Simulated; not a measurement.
# S on the Cu(111) surface

S atoms on one face of a Cu(111) slab of four planes, one for every four atoms of the outermost plane. The atoms were relaxed with PBE. Deeper planes are drawn paler.

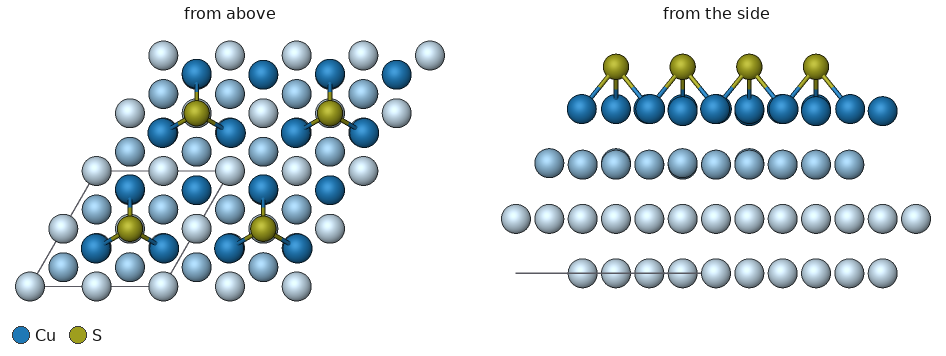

Each S sits in a hollow between three atoms, 1.64 Å above the outermost plane of Cu, with S–Cu distances of 2.21 Å. No atom of the second plane lies below it, which makes it the fcc hollow. Whether another site would be lower in energy isn't told by this run.

Measured cost: 2.9 min on 4 threads of Arm Neoverse V1, shared host (relaxation of atoms and DOS, PBE, Cu16S, 17 atoms, k-mesh 6×6×1, cutoff 420 eV).
